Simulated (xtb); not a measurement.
Run report: Si2H4Cl2O (charge +1), energy and gradient calculation

The run: energy and gradient calculation of Si2H4Cl2O, charge +1, multiplicity 2. Method and program: GFN2-xTB (xtb 6.7.1).

The geometry is that of the parent species in another charge or spin state. The geometry comes from this level: PBE0-D4/def2-TZVP.

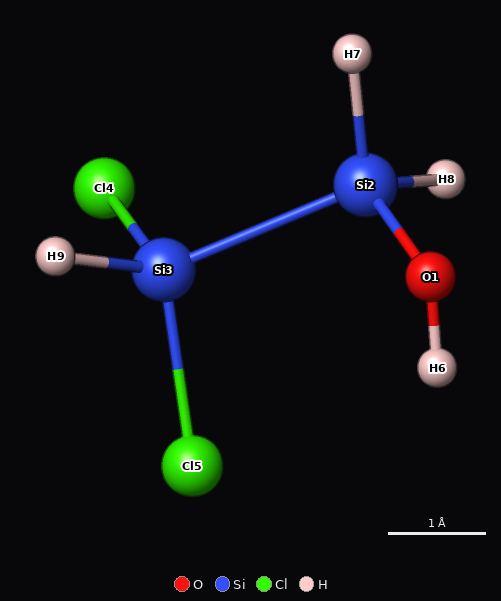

The structure as given in the input (ball-and-stick view, seen at a tilt; atoms are numbered from 1 in the order of the input).

**Input file (struc.xyz)**
```
9
Cl2H4OSi2
O     -0.67430000     0.68800000     1.84690000
Si     0.58760000     0.16890000     0.92320000
Si    -0.10460000    -0.05920000    -1.30680000
Cl     1.26600000    -1.16600000    -2.36000000
Cl    -1.90200000    -1.07220000    -1.23920000
H     -1.49070000     0.18700000     1.79540000
H      1.65500000     1.18870000     1.05430000
H      1.10200000    -1.16220000     1.34780000
H     -0.35030000     1.18050000    -2.07870000
```

Run on 1 thread of Arm Neoverse V1, 24 GiB of memory available, shared host.

Launched with:
```bash
xtb struc.xyz --grad --chrg 1 -u 1 | tee run.log
```

**What the program printed**
```
* xtb version 6.7.1
   ID    Z sym.   atoms
    1    8 O      1
    2   14 Si     2, 3
    3   17 Cl     4, 5
    4    1 H      6-9

           -------------------------------------------------
          |                Calculation Setup                |
           -------------------------------------------------

          program call               : xtb struc.xyz --grad --chrg 1 -u 1
          coordinate file            : struc.xyz
          omp threads                :                     1

           -------------------------------------------------
          |                 G F N 2 - x T B                 |
           -------------------------------------------------

      * Hamiltonian:
        H0-scaling (s, p, d)           1.850000    2.230000    2.230000
        zeta-weighting                 0.500000
      * Dispersion:
        s8                             2.700000
        a1                             0.520000
        a2                             5.000000
        s9                             5.000000
      * Repulsion:
        kExp                           1.500000    1.000000
        rExp                           1.000000
      * Coulomb:
        alpha                          2.000000
        third order                    shell-resolved
        anisotropic                    true
        a3                             3.000000
        a5                             4.000000
        cn-shift                       1.200000
        cn-exp                         4.000000
        max-rad                        5.000000

          ...................................................
          :                      SETUP                      :
          :.................................................:
          :  # basis functions                  48          :
          :  # atomic orbitals                  44          :
          :  # shells                           18          :
          :  # electrons                        31          :
          :  max. iterations                   250          :
          :  Hamiltonian                  GFN2-xTB          :
          :  restarted?                      false          :
          :  GBSA solvation                  false          :
          :  PC potential                    false          :
          :  electronic temp.          300.0000000     K    :
          :  accuracy                    1.0000000          :
          :  -> integral cutoff          0.2500000E+02      :
          :  -> integral neglect         0.1000000E-07      :
          :  -> SCF convergence          0.1000000E-05 Eh   :
          :  -> wf. convergence          0.1000000E-03 e    :
          :  Broyden damping             0.4000000          :
          :  net charge                          1          :
          :  unpaired electrons                  1          :
          ...................................................

 iter      E             dE          RMSdq      gap      omega  full diag
   1    -18.2750804 -0.182751E+02  0.847E+00    4.50       0.0  T
   2    -18.3620160 -0.869355E-01  0.575E+00    3.86       1.0  T
   3    -18.3693090 -0.729307E-02  0.347E+00    4.31       1.0  T
   4    -18.3707764 -0.146738E-02  0.213E+00    4.10       1.0  T
   5    -18.3889180 -0.181416E-01  0.959E-01    4.22       1.0  T
   6    -18.3890407 -0.122715E-03  0.436E-01    4.21       1.0  T
   7    -18.3895550 -0.514368E-03  0.292E-01    4.19       1.0  T
   8    -18.3897233 -0.168261E-03  0.213E-01    4.20       1.0  T
   9    -18.3898553 -0.131994E-03  0.996E-02    4.19       1.0  T
  10    -18.3898485  0.680035E-05  0.638E-02    4.19       1.0  T
  11    -18.3898697 -0.212002E-04  0.131E-02    4.19       2.5  T
  12    -18.3898693  0.428034E-06  0.131E-02    4.19       2.5  T
  13    -18.3898698 -0.561208E-06  0.632E-03    4.19       5.3  T
  14    -18.3898698  0.402063E-07  0.685E-03    4.19       4.9  T
  15    -18.3898700 -0.210762E-06  0.205E-03    4.19      16.3  T
  16    -18.3898700 -0.227832E-07  0.852E-04    4.19      39.1  T
  17    -18.3898700 -0.175276E-08  0.619E-04    4.19      53.9  T

   *** convergence criteria satisfied after 17 iterations ***

         #    Occupation            Energy/Eh            Energy/eV
      -------------------------------------------------------------
         1        2.0000           -1.2377095             -33.6798
       ...           ...                  ...                  ...
        10        2.0000           -0.6517312             -17.7345
        11        2.0000           -0.6308174             -17.1654
        12        2.0000           -0.6184463             -16.8288
        13        2.0000           -0.6159606             -16.7611
        14        2.0000           -0.6134770             -16.6936
        15        2.0000           -0.6093378             -16.5809
        16        1.0000           -0.5671180             -15.4321 (HOMO)
        17                         -0.4130530             -11.2397 (LUMO)
        18                         -0.4098424             -11.1524
        19                         -0.3731875             -10.1549
        20                         -0.3652050              -9.9377
        21                         -0.3412346              -9.2855
       ...                                ...                  ...
        44                          0.6383883              17.3714
      -------------------------------------------------------------
                  HL-Gap            0.1540650 Eh            4.1923 eV
             Fermi-level           -0.5391535 Eh          -14.6711 eV

 SCC (total)                   0 d,  0 h,  0 min,  0.010 sec
 SCC setup                      ...        0 min,  0.000 sec (  0.720%)
 Dispersion                     ...        0 min,  0.000 sec (  0.254%)
 classical contributions        ...        0 min,  0.000 sec (  0.068%)
 integral evaluation            ...        0 min,  0.001 sec ( 11.902%)
 iterations                     ...        0 min,  0.007 sec ( 64.994%)
 molecular gradient             ...        0 min,  0.002 sec ( 20.505%)
 printout                       ...        0 min,  0.000 sec (  1.421%)

         :::::::::::::::::::::::::::::::::::::::::::::::::::::
         ::                     SUMMARY                     ::
         :::::::::::::::::::::::::::::::::::::::::::::::::::::
         :: total energy             -18.323136057757 Eh    ::
         :: gradient norm              0.086765874283 Eh/a0 ::
         :: HOMO-LUMO gap              4.192321702923 eV    ::
         ::.................................................::
         :: SCC energy               -18.389856468255 Eh    ::
         :: -> isotropic ES            0.139755445703 Eh    ::
         :: -> anisotropic ES         -0.012401226380 Eh    ::
         :: -> anisotropic XC         -0.010162945583 Eh    ::
         :: -> dispersion             -0.006510944211 Eh    ::
         :: repulsion energy           0.066720410498 Eh    ::
         :: add. restraining           0.000000000000 Eh    ::
         :: total charge               1.000000000003 e     ::
         :::::::::::::::::::::::::::::::::::::::::::::::::::::

           -------------------------------------------------
          |                Property Printout                |
           -------------------------------------------------

    * Orbital Energies and Occupations

         #    Occupation            Energy/Eh            Energy/eV
      -------------------------------------------------------------
         1        2.0000           -1.2377095             -33.6798
       ...           ...                  ...                  ...
         4        2.0000           -0.8774740             -23.8773
         5        2.0000           -0.8242754             -22.4297
         6        2.0000           -0.7410262             -20.1643
         7        2.0000           -0.6801008             -18.5065
         8        2.0000           -0.6760927             -18.3974
         9        2.0000           -0.6536137             -17.7857
        10        2.0000           -0.6517312             -17.7345
        11        2.0000           -0.6308174             -17.1654
        12        2.0000           -0.6184463             -16.8288
        13        2.0000           -0.6159606             -16.7611
        14        2.0000           -0.6134770             -16.6936
        15        2.0000           -0.6093378             -16.5809
        16        1.0000           -0.5671180             -15.4321 (HOMO)
        17                         -0.4130530             -11.2397 (LUMO)
        18                         -0.4098424             -11.1524
        19                         -0.3731875             -10.1549
        20                         -0.3652050              -9.9377
        21                         -0.3412346              -9.2855
        22                         -0.3272989              -8.9063
        23                         -0.2525345              -6.8718
        24                         -0.2494437              -6.7877
        25                         -0.2117237              -5.7613
        26                         -0.1987106              -5.4072
        27                         -0.1901504              -5.1743
       ...                                ...                  ...
        44                          0.6383883              17.3714
      -------------------------------------------------------------
                  HL-Gap            0.1540650 Eh            4.1923 eV
             Fermi-level           -0.5391535 Eh          -14.6711 eV

     #   Z          covCN         q      C6AA      α(0)
     1   8          1.575    -0.391    20.718     6.142
     2  14          3.528     0.529    98.890    19.188
     3  14          3.449     0.499   103.144    19.796
     4  17          0.805    -0.062   100.969    15.371
     5  17          0.805    -0.071   101.264    15.394
     6   1          0.810     0.361     0.563     1.178
     7   1          0.913     0.031     2.580     2.513
     8   1          0.910     0.029     2.609     2.527
     9   1          0.913     0.075     2.028     2.228

 Mol. C6AA /au·bohr⁶  :       2472.128581
 Mol. C8AA /au·bohr⁸  :     113029.515434
 Mol. α(0) /au        :         84.336164

Wiberg/Mayer (AO) data.
largest (>0.10) Wiberg bond orders for each atom

 ---------------------------------------------------------------------------
     #   Z sym  total        # sym  WBO       # sym  WBO       # sym  WBO
 ---------------------------------------------------------------------------
     1   8      2.325 --     2      1.380     6      0.842
     2  14      3.683 --     1      1.380     7      0.865     8      0.850
                             3      0.472
     3  14      3.901 --     4      1.280     5      1.257     9      0.826
                             2      0.472
     4  17      1.461 --     3      1.280
     5  17      1.447 --     3      1.257
     6   1      0.870 --     1      0.842
     7   1      0.997 --     2      0.865
     8   1      0.997 --     2      0.850
     9   1      0.989 --     3      0.826
 ---------------------------------------------------------------------------

Topologies differ in total number of bonds
Writing topology from bond orders to xtbtopo.mol

molecular dipole:
                 x           y           z       tot (Debye)
 q only:        0.184       0.187      -0.168
   full:       -0.025      -0.400      -0.946       2.612
molecular quadrupole (traceless):
                xx          xy          yy          xz          yz          zz
 q only:        0.373       0.398      -3.473       0.231      -3.804       3.100
  q+dip:        1.345       1.071      -3.614      -0.668      -1.494       2.269
   full:        1.020       1.564      -5.394       0.034      -0.597       4.374

           -------------------------------------------------
          | TOTAL ENERGY              -18.323136057757 Eh   |
          | GRADIENT NORM               0.086765874283 Eh/α |
          | HOMO-LUMO GAP               4.192321702923 eV   |
           -------------------------------------------------

------------------------------------------------------------------------
------------------------------------------------------------------------
 total:
 *  cpu-time:     0 d,  0 h,  0 min,  0.019 sec
 * ratio c/w:     1.000 speedup
 SCF:
 *  cpu-time:     0 d,  0 h,  0 min,  0.010 sec
 * ratio c/w:     1.000 speedup
```

**Standard error**
```
normal termination of xtb
```

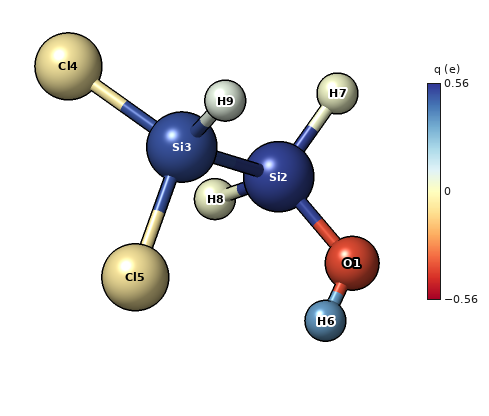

Mulliken charges, as the colour of each atom (ball-and-stick view, seen at a tilt; atoms are numbered from 1 in the order of the input). By element: O −0.39, Si +0.50 to +0.53, Cl −0.07 to −0.06 and H +0.03 to +0.36 e.

**Key numbers**

```json
{"quantity": "outcome", "value": "converged"}
{"quantity": "electrons treated", "value": "31"}
{"quantity": "total energy", "value": "−18.323136 hartree"}
{"quantity": "dispersion energy", "value": "−0.006511 hartree"}
{"quantity": "basis functions", "value": "48"}
{"quantity": "largest force", "value": "2.501 eV/Å"}
{"quantity": "peak memory", "value": "0.073 GiB"}
```
